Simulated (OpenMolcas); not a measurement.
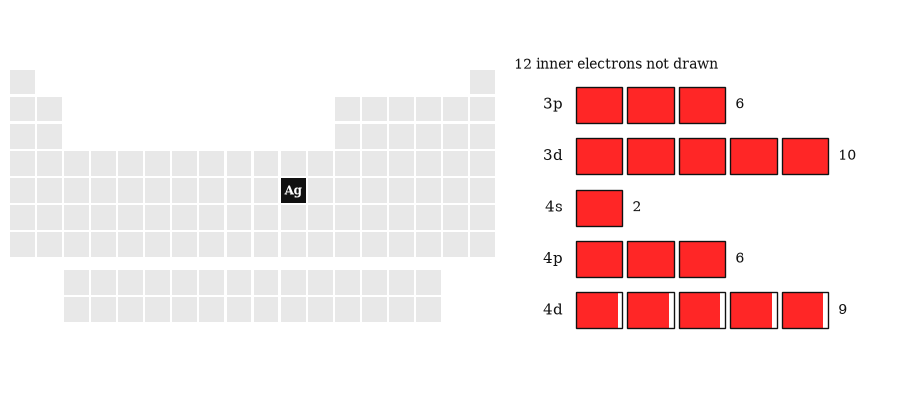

**Figure 1.** Left, the place of silver in the periodic table; right, the outer shells of the leading configuration of the lowest level: a box for each of the 2l + 1 orbitals, shaded by the share of the shell that is filled, with the electron count at the right.

## Run report: Ag²⁺ complex, multiconfigurational calculation

- system: Ag²⁺ with 6 ligands (F; octahedron, 2.255 Å), embedded in CsCaF3 by model potentials and point charges, whose field is part of the energies.
- method: state-averaged SS-CASPT2, IPEA shift 0.25, imaginary shift 0.1 hartree, active space 9 electrons in the shell 4d, basis ANO-RCC-VTZP on the metal and ANO-RCC-VDZP on the ligands, DKH2 scalar Hamiltonian, spin-orbit coupling by RASSI with atomic mean-field integrals (OpenMolcas)

The input:
```
&GATEWAY
Basis set
Ag.ANO-RCC-VTZP.
Ag1 0.0 0.0 0.0 Angstrom
End of basis
Basis set
F.ANO-RCC-VDZP.
L1 2.255000 0.000000 0.000000 Angstrom
L2 0.000000 2.255000 0.000000 Angstrom
L3 0.000000 0.000000 2.255000 Angstrom
End of basis
Basis set
Ca.EMB-AIMP.Lopez-Moraza.10s7p.1s1p.ECP.CsCaF3.
PseudoCharge
* 3 symmetry-unique lattice sites within 7.6 angstrom
End of basis
Basis set
Cs.EMB-AIMP.Lopez-Moraza.0s.0s.ECP.CsCaF3.
PseudoCharge
* 16 symmetry-unique lattice sites within 7.6 angstrom
End of basis
Basis set
Ca.EMB-AIMP.Lopez-Moraza.0s.0s.ECP.CsCaF3.
PseudoCharge
* 6 symmetry-unique lattice sites within 7.6 angstrom
End of basis
Basis set
F.EMB-AIMP.Lopez-Moraza.0s.0s.ECP.CsCaF3.
PseudoCharge
* 27 symmetry-unique lattice sites within 7.6 angstrom
End of basis
Symmetry
XYZ
AngMom=0.0 0.0 0.0
AMFI
RICD
XField
1537 Angstrom 0
* Evjen-weighted lattice charges
&SEWARD
&RASSCF
FileOrb=start.orb
Symmetry=1
Spin=2
nActEl=9 0 0
Inactive=24 24
Ras2=5 0
CIRoot=5 5 1
SDav=5
CIMx=300
Iter=150 100
PrWF=0.3
OrbListing=Nothing
MaxOrb=0
LevShft=1.0
>>> COPY $Project.JobIph JOB001
&RASSI
NrOfJobIphs=1 5
1 2 3 4 5
IphNames
JOB001
EJob
SpinOrbit
DIPRint=1.0
SOCoupling=1000.0
Subsets=2
Property=9
'ANGMOM' 1 'ANGMOM' 2 'ANGMOM' 3 'MLTPL  1' 1 'MLTPL  1' 2 'MLTPL  1' 3
'AMFI' 1 'AMFI' 2 'AMFI' 3
SOProperty=3
'ANGMOM' 1 'ANGMOM' 2 'ANGMOM' 3
>>> COPY JOB001 $Project.JobIph
&CASPT2
Multistate=5 1 2 3 4 5
NoMult
Frozen=12 12
IPEA=0.25
Imaginary=0.1
MaxIter=60
WThr=0.0 0.3 0.05
PrWF=0.5
NoMix
```

The file start.orb holds starting orbitals from an earlier step. A driver script formed the levels outside the program, from RASSI's spin-orbit matrix and the CASPT2 energies (for multi-state variants, the effective Hamiltonian), averaged over the components of each term or state. The log and the time are those of the CASPT2 step.

Hardware: 1 thread of Arm Neoverse V1, 24 GiB of memory available, shared host.

Run as:
```bash
OMP_NUM_THREADS=1 MOLCAS_MEM=2457 MOLCAS_PROJECT=a pymolcas a.inp > a.log  # once for each step of the input, in one work folder
```

Log (extracts):
```
--- CASPT2 ---
Orbital specifications:
      -----------------------

      Symmetry species                           1   2
                                                ag  au
      Frozen orbitals                           12  12
      Inactive orbitals                         12  12
      Active orbitals                            5   0
      Secondary orbitals                        61  62
      Deleted orbitals                           0   0
      Number of basis functions                 90  86
Type of calculation                        SS-CASPT2
      Fock operator                              state-specific
      IPEA shift                                 0.25
      Real shift                                 0.00
      Imaginary shift                            0.10
      The input orbitals will be transformed to quasi-canonical
Reference energy:       -5910.9331019302
      E2 (Non-variational):      -1.5173975139
      Shift correction:          -0.0009841866
      E2 (Variational):          -1.5183817006
      Total energy:           -5912.4514836307
      Residual norm:              0.0000005491
      Reference weight:           0.73880
      Contributions to the CASPT2 correlation energy
      Active & Virtual Only:         -0.2264036597
      One Inactive Excited:          -0.0824353442
      Two Inactive Excited:          -1.2085585100
Reference energy:       -5910.9331019302
      E2 (Non-variational):      -1.5174065940
      Shift correction:          -0.0009844466
      E2 (Variational):          -1.5183910406
      Total energy:           -5912.4514929708
      Residual norm:              0.0000005672
      Reference weight:           0.73879
      Contributions to the CASPT2 correlation energy
      Active & Virtual Only:         -0.2264126522
      One Inactive Excited:          -0.0824351705
      Two Inactive Excited:          -1.2085587713
::    CASPT2 Root  1     Total energy:  -5912.45148363
::    CASPT2 Root  2     Total energy:  -5912.45149297
::    CASPT2 Root  3     Total energy:  -5912.40280533
::    CASPT2 Root  4     Total energy:  -5912.40260982
::    CASPT2 Root  5     Total energy:  -5912.40280615
```

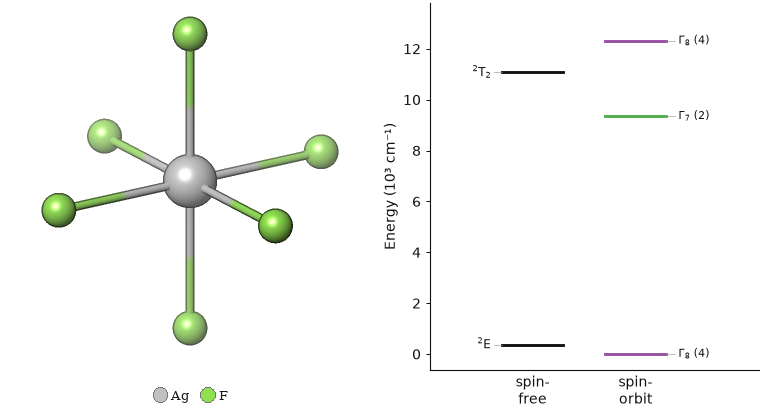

**Figure 2.** Ag²⁺ (4d⁹) as a dopant in CsCaF₃, a cluster with its 6 nearest F⁻ at 2.255 Å (octahedron) embedded in model potentials and point charges; the geometry was set, not optimised, and its levels. Labels give the representation in O, Td, D4 or D3 as the site allows (double group for half-integer spin) where it could be assigned and, in brackets, the degeneracy; spin-free states, where drawn, share the zero of the spin-orbit levels. The ground level is Γ₈, 4-fold degenerate, 100 % from states of spin multiplicity 2. The next level lies at 9,350 cm⁻¹ (Γ₇). The lowest spin-free state is ²E, from the free-ion D term; of the same spin there follows at 10,700 cm⁻¹ (²T₂) above it. A ligand-field fit to the spin-free states gives |10Dq| = 10,700 cm⁻¹.

Results in brief:

| quantity | value |
| --- | --- |
| outcome | converged |
| energy of the lowest spin-free term | −5912.45149 hartree |
| energy of the lowest spin-orbit level | −5912.45319 hartree |
| CASPT2 correlation energy | −1.5184 hartree |
| largest spread among components of a term | 43.1 cm⁻¹ |
| lowest reference weight | 0.739 |
| wall time | 23 s |
| peak memory | 0.4 GiB |

Remarks:

Limits: orbital doublet at a regular site, Jahn-Teller distortion not allowed for; the geometry is set by hand, with no relaxation.
